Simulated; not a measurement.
# CuFH3Si, charge +1: a pair, distance and angle

How does the energy of CuFH3Si, charge +1 change over two coordinates at once? A grid of runs gives the map.

Program: an electronic-structure code. Level of theory: RKS B3LYP-D4/def2-TZVPD. These are calculated values, not measurements.

## 1. The system as given

6 atoms, charge 1, spin multiplicity 1.

Atoms are counted from 1 here; the program's logs count them from 0.

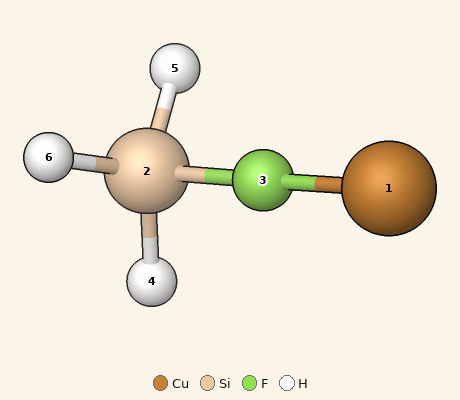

The starting geometry (copper orange, silicon light orange, fluorine green, hydrogen white); atoms are numbered from 1 in the order of the file.

As a file:

```
Cu    0.0909    0.0351   -2.9333
Si   -0.0230   -0.0072    0.7409
F     0.0321   -0.0066   -1.0110
H     0.7417   -1.2357    1.0915
H    -1.4841   -0.0641    1.0222
H     0.6425    1.2784    1.0898
```

This geometry comes from a loose relaxation at PBE in a small basis, which is not shown.

## 2. Geometry optimisation

File input.yaml:

```yaml
crystal:
  periodic: [false, false, false]
  atoms:
    - { symbol: Cu, position_ang: [0.090944, 0.035133, -2.933273] }
    - { symbol: Si, position_ang: [-0.023017, -0.00717, 0.740919] }
    - { symbol: F, position_ang: [0.032079, -0.006552, -1.011035] }
    - { symbol: H, position_ang: [0.741723, -1.235675, 1.091475] }
    - { symbol: H, position_ang: [-1.484104, -0.064149, 1.022154] }
    - { symbol: H, position_ang: [0.642475, 1.278412, 1.089759] }
total_charge: 1
basis:
  gaussian: { orbitals: def2-TZVPD }
hamiltonian:
  xc: { name: B3LYP }
  dispersion: d4
output:
  forces: true
relax:
  f_tol: 0.003
  max_steps: 120
```

On the command line:

```bash
$ dft run input.yaml --threads 1 --pin off --max-ram 2560MiB --backend cpu --events-out ev --progress --plain --runs-dir out
```

The program printed (excerpt; [...] marks lines left out):

```text
Warning: RAYON_NUM_THREADS=1 ignored (pool sized by the plan → 1); use --threads N
[...]
Functional definition: B3LYP
[...]
1177 factors; their error is unknown
[...]
mean field -55281.62489981 eV, -2031.5622438370 hartree, gradient 7.3e-6 eV, S^2 0.000000; 0 other end points of the search recorded, 0 dependent functions left out
[...]
reference -55281.62517713 eV, -2031.5622540282 hartree; 27, 27 occupied and 131, 131 virtual orbitals, 1177 factors
relax step   1: F+E_penalty+E_count = -55281.75552121 eV  Δ(F+E_penalty+E_count) = +0.000e0 eV  max|allowed force component| = 1.020e0 eV/Å  Δτ_max = 0.0000 Å  (34 SCF iters, accepted)
[...]
relax step   5: F+E_penalty+E_count = -55281.79560272 eV  Δ(F+E_penalty+E_count) = -1.108e-4 eV  max|allowed force component| = 6.320e-3 eV/Å  Δτ_max = 0.0069 Å  (36 SCF iters, accepted)
[...]
relax step   6: F+E_penalty+E_count = -55281.79560962 eV  Δ(F+E_penalty+E_count) = -6.898e-6 eV  max|allowed force component| = 3.549e-4 eV/Å  Δτ_max = 0.0032 Å  (36 SCF iters, accepted)
1177 factors; their error is unknown
[...]
mean field -55281.66407766 eV, -2031.5636835961 hartree, gradient 1.5e-5 eV, S^2 0.000000; 1 other end points of the search recorded, 0 dependent functions left out
[...]
reference -55281.66435437 eV, -2031.5636937653 hartree; 27, 27 occupied and 131, 131 virtual orbitals, 1177 factors
Total energy: -55281.79588634 eV, -2031.5685274758 hartree
Atom 0 at     0.091419     0.026331    -2.937534 Å, force     0.000015    -0.000300    -0.000031 eV/Å
Atom 1 at    -0.022474    -0.006065     0.722275 Å, force     0.000009    -0.000018    -0.000033 eV/Å
Atom 2 at     0.030616     0.003304    -0.976672 Å, force    -0.000012     0.000355    -0.000055 eV/Å
Atom 3 at     0.728449    -1.214889     1.081214 Å, force    -0.000017    -0.000000    -0.000160 eV/Å
Atom 4 at    -1.458631    -0.063969     1.019125 Å, force    -0.000003    -0.000033     0.000045 eV/Å
Atom 5 at     0.630721     1.255287     1.091591 Å, force     0.000007    -0.000003     0.000233 eV/Å
Dipole moment:     0.013193     0.005664    -0.426303 e Å
```

Wall time 62 s (1 thread of Arm Neoverse V1, shared host); peak memory 0.35 GiB.

The steps of the relaxation:

```tsv
step	energy from step 1 (eV)	largest force component (eV/Å)
1	0.0000	1.0195
2	-0.0254	0.7428
3	-0.0389	0.1014
4	-0.0400	0.0320
5	-0.0401	0.0063
6	-0.0401	0.0004
```

Bond lengths before and after, largest changes first:

```tsv
bond	before (Å)	after (Å)	change (Å)
Si2–F3	1.753	1.700	-0.053
Cu1–F3	1.924	1.962	+0.038
Si2–H6	1.489	1.468	-0.021
Si2–H5	1.489	1.468	-0.021
Si2–H4	1.489	1.468	-0.021
```

## 3. Reference: SiH3F by itself

File input.yaml:

```yaml
crystal:
  periodic: [false, false, false]
  atoms:
    - { symbol: Si, position_ang: [-0.022474, -0.006065, 0.722275] }
    - { symbol: F, position_ang: [0.030616, 0.003304, -0.976672] }
    - { symbol: H, position_ang: [0.728449, -1.214889, 1.081214] }
    - { symbol: H, position_ang: [-1.458631, -0.063969, 1.019125] }
    - { symbol: H, position_ang: [0.630721, 1.255287, 1.091591] }
basis:
  gaussian: { orbitals: def2-TZVPD }
hamiltonian:
  xc: { name: B3LYP }
  dispersion: d4
output:
  forces: true
```

On the command line:

```bash
$ dft run input.yaml --threads 1 --pin off --max-ram 2560MiB --backend cpu --events-out ev --progress --plain --runs-dir out
```

The program printed (excerpt; [...] marks lines left out):

```text
Warning: RAYON_NUM_THREADS=1 ignored (pool sized by the plan → 1); use --threads N
[...]
[... 1 set-up line as earlier in the session ...]
[...]
639 factors; their error is unknown
[...]
mean field -10646.86549051 eV, -391.2650900716 hartree, gradient 2.0e-5 eV, S^2 0.000000; 0 other end points of the search recorded, 0 dependent functions left out
[...]
reference -10646.86572360 eV, -391.2650986376 hartree; 13, 13 occupied and 97, 97 virtual orbitals, 639 factors
Total energy: -10646.94145692 eV, -391.2678817859 hartree
Atom 0 at    -0.022474    -0.006065     0.722275 Å, force     0.093359     0.017826    -2.988798 eV/Å
Atom 1 at     0.030616     0.003304    -0.976672 Å, force    -0.061793    -0.011271     1.977940 eV/Å
Atom 2 at     0.728449    -1.214889     1.081214 Å, force     0.016438    -0.044956     0.337484 eV/Å
Atom 3 at    -1.458631    -0.063969     1.019125 Å, force    -0.061068    -0.004230     0.335366 eV/Å
Atom 4 at     0.630721     1.255287     1.091591 Å, force     0.013063     0.042630     0.338007 eV/Å
Dipole moment:    -0.014114    -0.002563     0.451732 e Å
```

Run time: 2.2 s. Hardware: 1 thread of Arm Neoverse V1, shared host; peak memory 0.15 GiB.

## 4. Reference: Cu+ by itself

File input.yaml:

```yaml
crystal:
  periodic: [false, false, false]
  atoms:
    - { symbol: Cu, position_ang: [0.091419, 0.026331, -2.937534] }
total_charge: 1
basis:
  gaussian: { orbitals: def2-TZVPD }
hamiltonian:
  xc: { name: B3LYP }
```

On the command line:

```bash
$ dft run input.yaml --threads 1 --pin off --max-ram 2560MiB --backend cpu --events-out ev --progress --plain --runs-dir out
```

The program printed:

```text
Warning: RAYON_NUM_THREADS=1 ignored (pool sized by the plan → 1); use --threads N
Engine: dft, aarch64-unknown-linux-gnu
[... 1 set-up line as earlier in the session ...]
  parameter a0 = 0.2
  parameter ax = 0.72
  parameter ac = 0.81
  exchange = (1 - a0 - ax)*slater_x + ax*b88_x + a0*exact_x
  correlation = (1 - ac)*vwn_rpa_c + ac*lyp_c
323 factors; integrals over basis functions are off by at most 1.3e-4 eV
mean field evaluation 1: about -44599.7678 eV, gradient 2.2e2 eV
mean field evaluation 2: about -43783.7084 eV, gradient 6.2e2 eV
mean field evaluation 4: about -44630.4461 eV, gradient 6.2e1 eV
mean field evaluation 8: about -44633.3845 eV, gradient 8.6e-1 eV
mean field -44633.38505514 eV, -1640.2466471815 hartree, gradient 6.6e-5 eV, S^2 0.000000; 0 other end points of the search recorded, 0 dependent functions left out
reference -44633.38521491 eV, -1640.2466530529 hartree; 14, 14 occupied and 34, 34 virtual orbitals, 323 factors
Total energy: -44633.38521491 eV, -1640.2466530529 hartree
```

Wall time 0.61 s (1 thread of Arm Neoverse V1, shared host); peak memory 0.075 GiB.

## 5. Setting up the map

The axes are (1) distance F3···Cu1: 9 values from 1.648 to 3.648 Å; (2) turn of Cu1 about F3: 9 values from −60 to 60 °.

Nothing else is relaxed (both partners rigid). Energies count from the ion and the molecule far apart, frozen as in the relaxed pair, each in its own basis (no counterpoise correction).

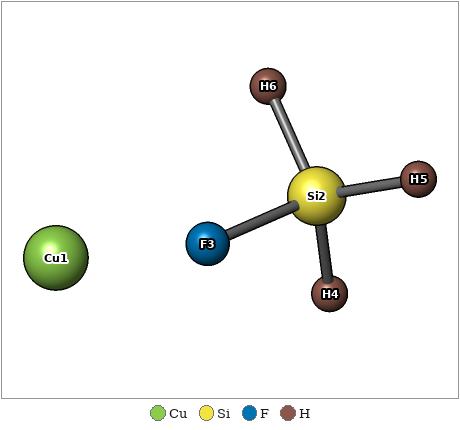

The geometry at distance F3···Cu1 = 2.406 Å, turn of Cu1 about F3 = −15°.

Of the runs on the grid, 3 are shown in the steps below; the others differ only in the two coordinates.

## 6. Point distance F3···Cu1 = 2.406 Å, turn of Cu1 about F3 = −15°

File input.yaml:

```yaml
crystal:
  periodic: [false, false, false]
  atoms:
    - { symbol: Cu, position_ang: [-0.136025, 0.605748, -3.300059] }
    - { symbol: Si, position_ang: [-0.022474, -0.006065, 0.722275] }
    - { symbol: F, position_ang: [0.030616, 0.003304, -0.976672] }
    - { symbol: H, position_ang: [0.728449, -1.214889, 1.081214] }
    - { symbol: H, position_ang: [-1.458631, -0.063969, 1.019125] }
    - { symbol: H, position_ang: [0.630721, 1.255287, 1.091591] }
total_charge: 1
basis:
  gaussian: { orbitals: def2-TZVPD }
hamiltonian:
  xc: { name: B3LYP }
  dispersion: d4
output:
  forces: true
```

On the command line:

```bash
$ dft run input.yaml --threads 1 --pin off --max-ram 2560MiB --backend cpu --events-out ev --progress --plain --runs-dir out
```

The program printed (excerpt; [...] marks lines left out):

```text
Warning: RAYON_NUM_THREADS=1 ignored (pool sized by the plan → 1); use --threads N
[...]
[... 1 set-up line as earlier in the session ...]
[...]
1177 factors; their error is unknown
[...]
mean field -55281.35614119 eV, -2031.5523671397 hartree, gradient 2.1e-5 eV, S^2 0.000000; 0 other end points of the search recorded, 0 dependent functions left out
[...]
reference -55281.35642815 eV, -2031.5523776852 hartree; 27, 27 occupied and 131, 131 virtual orbitals, 1177 factors
Total energy: -55281.49223593 eV, -2031.5573685292 hartree
Atom 0 at    -0.136025     0.605748    -3.300059 Å, force     0.067972    -0.242022     0.903265 eV/Å
Atom 1 at    -0.022474    -0.006065     0.722275 Å, force     0.044139    -0.050016    -0.747566 eV/Å
Atom 2 at     0.030616     0.003304    -0.976672 Å, force    -0.088204     0.252182    -0.394316 eV/Å
Atom 3 at     0.728449    -1.214889     1.081214 Å, force    -0.001799     0.003639     0.074246 eV/Å
Atom 4 at    -1.458631    -0.063969     1.019125 Å, force    -0.017253     0.014095     0.081715 eV/Å
Atom 5 at     0.630721     1.255287     1.091591 Å, force    -0.004855     0.022123     0.082656 eV/Å
Dipole moment:    -0.058767     0.205605    -0.735298 e Å
```

It took 8.4 s on 1 thread of Arm Neoverse V1, shared host; peak memory 0.34 GiB.

Energy on the map's scale: −1.17 eV.

## 7. Point distance F3···Cu1 = 1.935 Å, turn of Cu1 about F3 = −15°

input.yaml: that of step 6 with these lines changed.

```diff
@@ -3,3 +3,3 @@
   atoms:
-    - { symbol: Cu, position_ang: [-0.136025, 0.605748, -3.300059] }
+    - { symbol: Cu, position_ang: [-0.103403, 0.487813, -2.845231] }
     - { symbol: Si, position_ang: [-0.022474, -0.006065, 0.722275] }
```

On the command line:

```bash
$ dft run input.yaml --threads 1 --pin off --max-ram 2560MiB --backend cpu --events-out ev --progress --plain --runs-dir out
```

The program printed (excerpt; [...] marks lines left out):

```text
Warning: RAYON_NUM_THREADS=1 ignored (pool sized by the plan → 1); use --threads N
[...]
[... 1 set-up line as earlier in the session ...]
[...]
1177 factors; their error is unknown
[...]
mean field -55281.65643323 eV, -2031.5634026687 hartree, gradient 6.5e-5 eV, S^2 0.000000; 0 other end points of the search recorded, 0 dependent functions left out
[...]
reference -55281.65670835 eV, -2031.5634127792 hartree; 27, 27 occupied and 131, 131 virtual orbitals, 1177 factors
Total energy: -55281.78938973 eV, -2031.5682887298 hartree
Atom 0 at    -0.103403     0.487813    -2.845231 Å, force    -0.007556     0.034430    -0.195927 eV/Å
Atom 1 at    -0.022474    -0.006065     0.722275 Å, force     0.021588    -0.060814     0.063210 eV/Å
Atom 2 at     0.030616     0.003304    -0.976672 Å, force     0.002074    -0.014347     0.148531 eV/Å
Atom 3 at     0.728449    -1.214889     1.081214 Å, force    -0.004512     0.012226    -0.011017 eV/Å
Atom 4 at    -1.458631    -0.063969     1.019125 Å, force    -0.005249     0.014459    -0.002668 eV/Å
Atom 5 at     0.630721     1.255287     1.091591 Å, force    -0.006346     0.014045    -0.002130 eV/Å
Dipole moment:    -0.040115     0.130878    -0.386245 e Å
```

Wall time 8.3 s (1 thread of Arm Neoverse V1, shared host); peak memory 0.35 GiB.

On the map this point reads −1.46 eV.

## 8. Grid point distance F3···Cu1 = 1.935 Å, turn of Cu1 about F3 = 0°

input.yaml: that of step 7 with these lines changed.

```diff
@@ -3,3 +3,3 @@
   atoms:
-    - { symbol: Cu, position_ang: [-0.103403, 0.487813, -2.845231] }
+    - { symbol: Cu, position_ang: [0.090584, 0.026015, -2.910609] }
     - { symbol: Si, position_ang: [-0.022474, -0.006065, 0.722275] }
```

On the command line:

```bash
$ dft run input.yaml --threads 1 --pin off --max-ram 2560MiB --backend cpu --events-out ev --progress --plain --runs-dir out
```

The program printed (excerpt; [...] marks lines left out):

```text
Warning: RAYON_NUM_THREADS=1 ignored (pool sized by the plan → 1); use --threads N
[...]
[... 1 set-up line as earlier in the session ...]
[...]
1177 factors; their error is unknown
[...]
mean field -55281.66138754 eV, -2031.5635847361 hartree, gradient 6.4e-5 eV, S^2 0.000000; 0 other end points of the search recorded, 0 dependent functions left out
[...]
reference -55281.66166360 eV, -2031.5635948814 hartree; 27, 27 occupied and 131, 131 virtual orbitals, 1177 factors
Total energy: -55281.79338613 eV, -2031.5684355950 hartree
Atom 0 at     0.090584     0.026015    -2.910609 Å, force     0.005935     0.001920    -0.190913 eV/Å
Atom 1 at    -0.022474    -0.006065     0.722275 Å, force    -0.001599    -0.000322     0.051720 eV/Å
Atom 2 at     0.030616     0.003304    -0.976672 Å, force    -0.004817    -0.001643     0.155110 eV/Å
Atom 3 at     0.728449    -1.214889     1.081214 Å, force    -0.000081     0.000393    -0.005507 eV/Å
Atom 4 at    -1.458631    -0.063969     1.019125 Å, force     0.000589     0.000010    -0.005285 eV/Å
Atom 5 at     0.630721     1.255287     1.091591 Å, force    -0.000027    -0.000359    -0.005125 eV/Å
Dipole moment:     0.012578     0.005454    -0.406517 e Å
```

Run time: 8.3 s. Hardware: 1 thread of Arm Neoverse V1, shared host; peak memory 0.34 GiB.

On the map this point reads −1.47 eV.

## 9. The map

81 points were computed. Energies in eV, from the ion and the molecule far apart, frozen as in the relaxed pair, each in its own basis (no counterpoise correction):

```
turn of Cu1 about F3 (°) ↓, distance F3···Cu1 (Å) →  1.648  1.757  1.935  2.155  2.406  2.684  2.985  3.307  3.648
                                                 60  −0.58  −1.06  −1.33  −1.29  −1.08  −0.85  −0.64  −0.48  −0.37
                                                 45  −0.71  −1.17  −1.41  −1.34  −1.13  −0.89  −0.68  −0.52  −0.40
                                                 30  −0.78  −1.23  −1.45  −1.37  −1.16  −0.91  −0.70  −0.54  −0.43
                                                 15  −0.80  −1.25  −1.46  −1.39  −1.17  −0.92  −0.71  −0.56  −0.44
                                                  0  −0.81  −1.25  −1.47  −1.39  −1.17  −0.92  −0.72  −0.56  −0.44
                                                −15  −0.80  −1.25  −1.46  −1.39  −1.17  −0.92  −0.71  −0.56  −0.44
                                                −30  −0.77  −1.22  −1.45  −1.37  −1.16  −0.91  −0.70  −0.54  −0.42
                                                −45  −0.70  −1.17  −1.40  −1.34  −1.13  −0.88  −0.67  −0.51  −0.40
                                                −60  −0.57  −1.05  −1.31  −1.27  −1.07  −0.83  −0.63  −0.47  −0.36
```

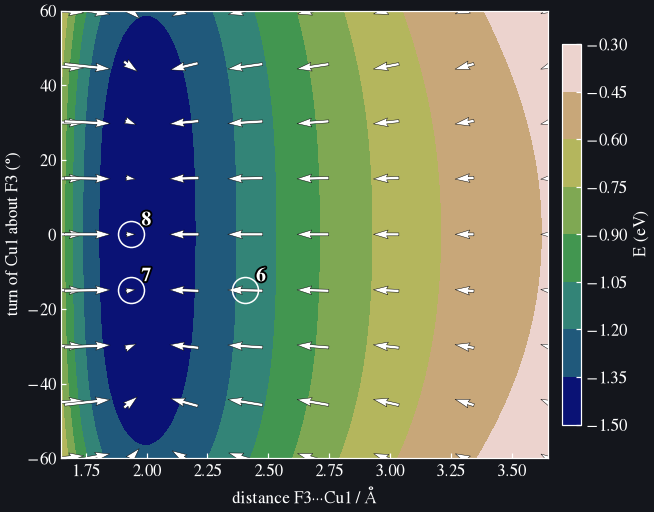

The map; numbers mark the steps of this session that print a point's run. In the figure: filled contours, arrows along the force (downhill), longer where it is stronger. Between grid points the surface is interpolated.

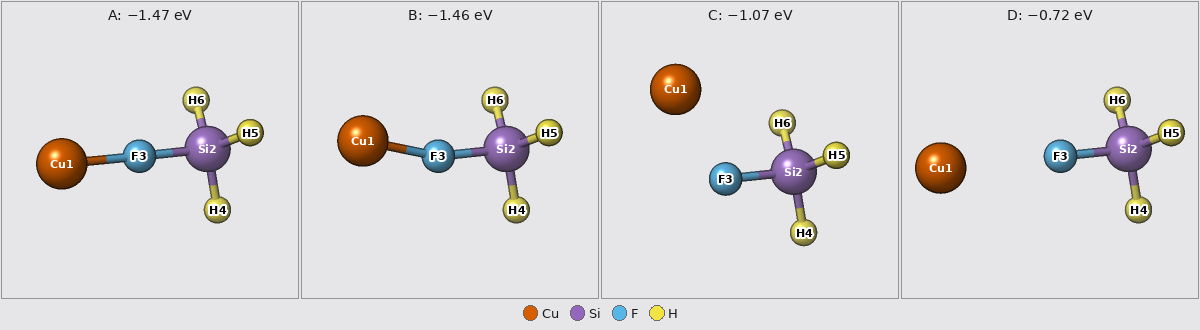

Structures on the grid, at one scale: A at distance F3···Cu1 = 1.935 Å, turn of Cu1 about F3 = 0°; B at distance F3···Cu1 = 1.935 Å, turn of Cu1 about F3 = −15°; C at distance F3···Cu1 = 2.406 Å, turn of Cu1 about F3 = −60°; D at distance F3···Cu1 = 2.985 Å, turn of Cu1 about F3 = 0°.

On the same grid, largest force on an atom (eV/Å):

```
turn of Cu1 about F3 (°) ↓, distance F3···Cu1 (Å) →  1.648  1.757  1.935  2.155  2.406  2.684  2.985  3.307  3.648
                                                 60    6.3    3.0    0.7    0.9    1.1    1.3    1.6    1.9    2.1
                                                 45    6.0    2.8    0.4    0.7    0.9    1.2    1.5    1.8    2.0
                                                 30    5.9    2.7    0.2    0.7    0.9    1.1    1.5    1.7    1.9
                                                 15    5.8    2.6    0.2    0.7    0.9    1.1    1.4    1.7    1.9
                                                  0    5.8    2.6    0.2    0.7    0.9    1.1    1.4    1.7    1.9
                                                −15    5.8    2.6    0.2    0.7    0.9    1.1    1.4    1.7    1.9
                                                −30    5.9    2.7    0.2    0.7    0.9    1.1    1.4    1.7    1.9
                                                −45    6.0    2.8    0.4    0.7    0.9    1.2    1.5    1.8    2.0
                                                −60    6.2    2.9    0.7    0.9    1.1    1.3    1.6    1.9    2.1
```

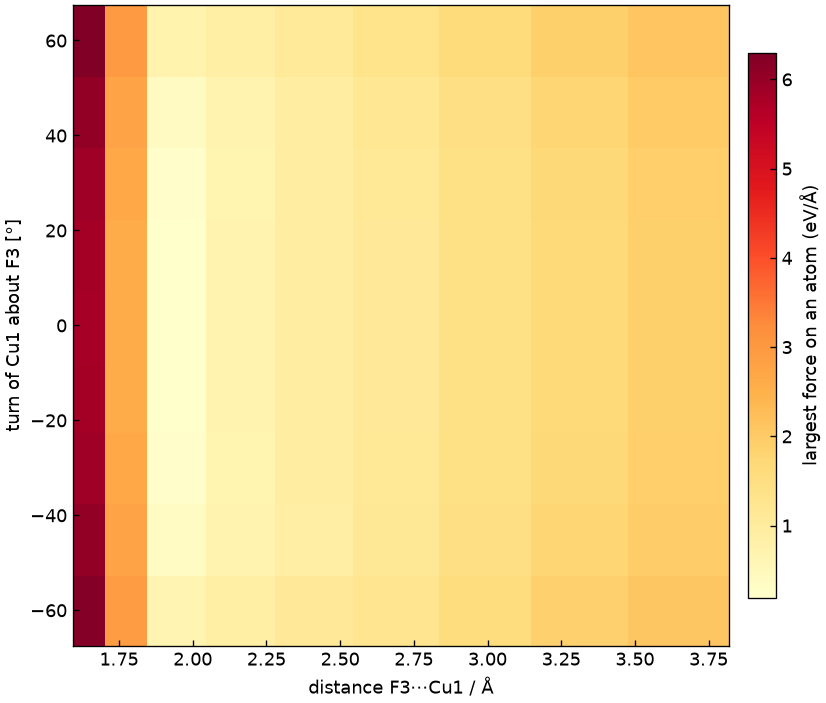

The largest force on an atom over the grid. Drawn: one coloured cell a grid point.

## 10. Results

```
                       quantity                                                                                                                                                     value
                   lowest point                                                                                          distance F3···Cu1 = 1.935 Å, turn of Cu1 about F3 = 0°, −1.47 eV
         highest computed point                                                                        distance F3···Cu1 = 3.648 Å, turn of Cu1 about F3 = −60°, 1.11 eV above the lowest
largest force on an atom (eV/Å)  0.2 at distance F3···Cu1 = 1.935 Å, turn of Cu1 about F3 = 0° to 6.3 at distance F3···Cu1 = 1.648 Å, turn of Cu1 about F3 = 60°; 0.2 at the lowest point
        time for the whole task                                                                                                                           13 min on 1 thread, shared host
```

The lowest computed point is at distance F3···Cu1 = 1.935 Å, turn of Cu1 about F3 = 0°, −1.47 eV from the ion and the molecule far apart, frozen as in the relaxed pair, each in its own basis (no counterpoise correction). The grid is coarse, so the true minimum lies between grid points and may sit elsewhere than the lowest one. The highest computed point, distance F3···Cu1 = 3.648 Å, turn of Cu1 about F3 = −60°, lies 1.11 eV above the lowest. Without a counterpoise correction the wells come out somewhat too deep.
